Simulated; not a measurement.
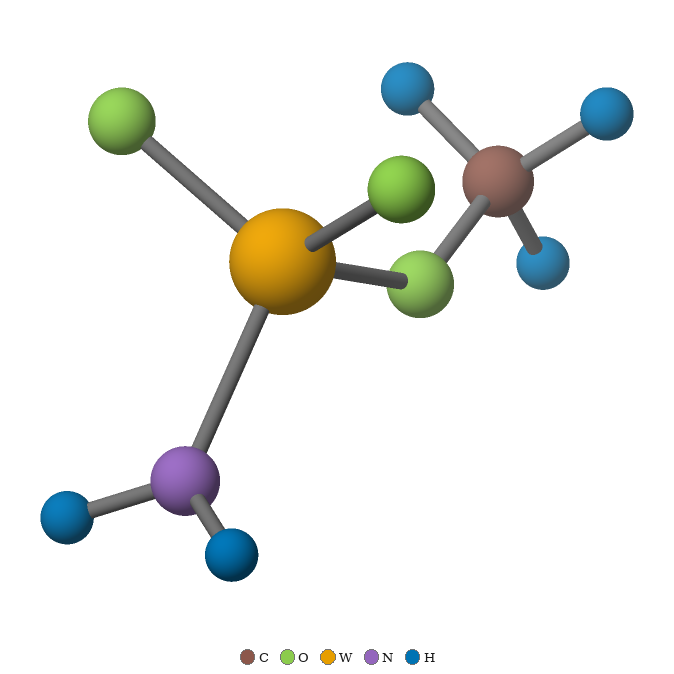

Charge 0, singlet.

Identify the structure.

It has 11 atoms: 1 carbon, 5 hydrogen, 1 nitrogen, 3 oxygen and 1 tungsten (CH5NO3W). SMILES: `C[O][W]([NH2])(=[O])=[O]`. Coordination, clear cases only: 1 C tetrahedral; 1 O bent; 1 W tetrahedral.

The parts below concern this one geometry. Atoms keep their numbers from picture to picture. Computed geometry: PBE0-D4/def2-TZVP optimisation.

Geometry

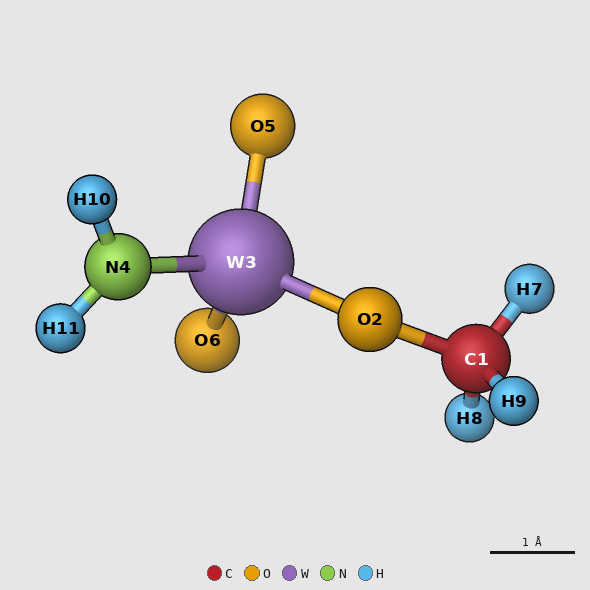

The atoms are numbered.

Estimate the angles O2–C1–H7, O2–C1–H8, O2–C1–H9, C1–O2–W3, O2–W3–N4, O2–W3–O5, O2–W3–O6, N4–W3–O5, N4–W3–O6, O5–W3–O6, W3–N4–H10, W3–N4–H11.

| angle | degrees |
| --- | --- |
| O2–C1–H7 | 110.2 |
| O2–C1–H8 | 110.7 |
| O2–C1–H9 | 108.5 |
| C1–O2–W3 | 139.3 |
| O2–W3–N4 | 109.9 |
| O2–W3–O5 | 109.8 |
| O2–W3–O6 | 109.2 |
| N4–W3–O5 | 108.7 |
| N4–W3–O6 | 109.2 |
| O5–W3–O6 | 110.0 |
| W3–N4–H10 | 123.2 |
| W3–N4–H11 | 123.3 |

Electronic properties

Level of theory: RKS PBE0-D4/def2-TZVPP, core potentials on W.

What is the vertical ionisation energy?

10.29 eV.

Estimate the dispersion correction.

−20.4 kJ/mol.

Estimate the HOMO–LUMO gap.

7.26 eV.

What is the HOMO energy (Kohn–Sham orbital)?

−8.36 eV.

Vibrations

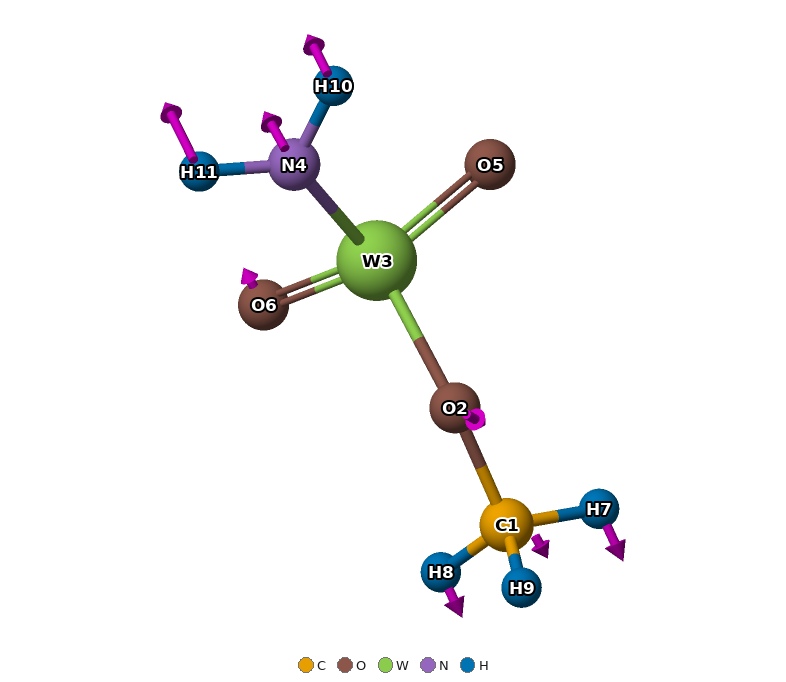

The arrows show one normal mode. Harmonic vibrations computed with RKS PBE0-D4/def2-TZVP, core potentials on W at a stationary point of the same level.

Describe the motion.

Mostly N–W–O bending.

Estimate its harmonic wavenumber.

206 cm⁻¹; it is mode 4 of 27 counted from the lowest.

Dipole moment

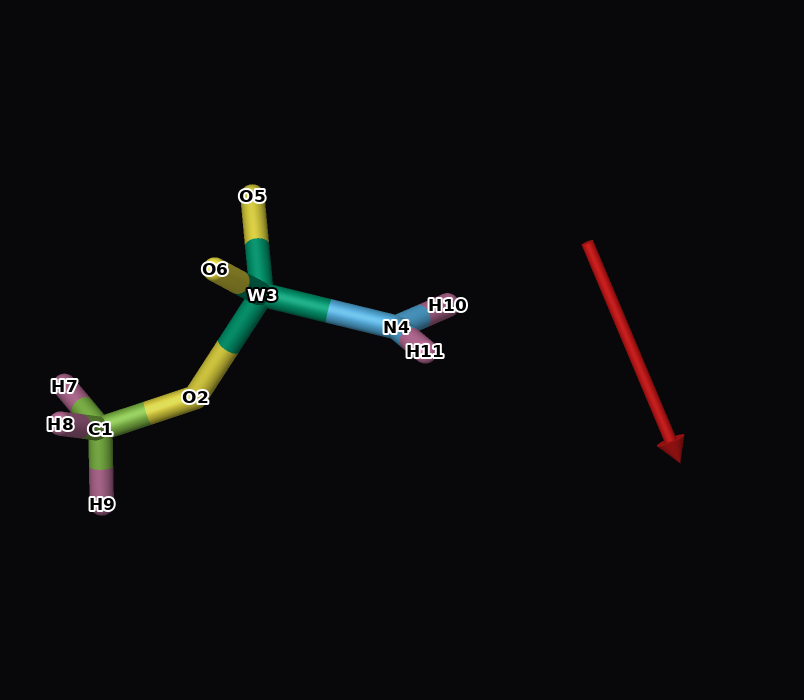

The arrow beside the molecule shows the direction of the dipole moment, from the negative to the positive end (its length means nothing). Method: RKS r2SCAN-D4/def2-TZVPP, core potentials on W.

How large is the dipole moment?

3.58 D; it points from the side of O5 to the side of H9 (the outermost atoms at the two ends).

Charges

The questions are on Mulliken charges. Level of theory: RKS PBE0-D4/def2-TZVP, core potentials on W.

Give the Mulliken charges atom by atom.

```json
{"atom": "C1", "value (e)": "−0.19"}
{"atom": "O2", "value (e)": "−0.47"}
{"atom": "W3", "value (e)": "1.45"}
{"atom": "N4", "value (e)": "−0.74"}
{"atom": "O5", "value (e)": "−0.50"}
{"atom": "O6", "value (e)": "−0.50"}
{"atom": "H7", "value (e)": "0.14"}
{"atom": "H8", "value (e)": "0.14"}
{"atom": "H9", "value (e)": "0.14"}
{"atom": "H10", "value (e)": "0.27"}
{"atom": "H11", "value (e)": "0.27"}
```

Mulliken values depend strongly on the basis set and can even reverse the polarity of a bond.

Wall time of the runs with 11 atoms in the input: PBE0-D4/def2-TZVPP single point, 2.4 s on 4 threads; r2SCAN-D4/def2-TZVPP single point, 3.1 s on 4 threads; PBE0-D4/def2-TZVPP, 4.7 s on one NVIDIA H100 GPU, with 2 threads; PBE0-D4/def2-TZVP relaxation, 39 s on 4 threads; PBE0-D4/def2-TZVP vibrational analysis, 2.1 min on 4 threads. They ran on 2 to 4 threads of AMD EPYC 7R13 or Intel Xeon 6975P-C, plus one NVIDIA H100 GPU for one of the runs. Launch command of the longest: `dft run in.yaml --threads 4 --pin off --events-out ev --progress --plain --max-ram 11315MiB`. This isn't a like-for-like benchmark. The hosts and some GPUs were shared with other jobs. The program was a development build.
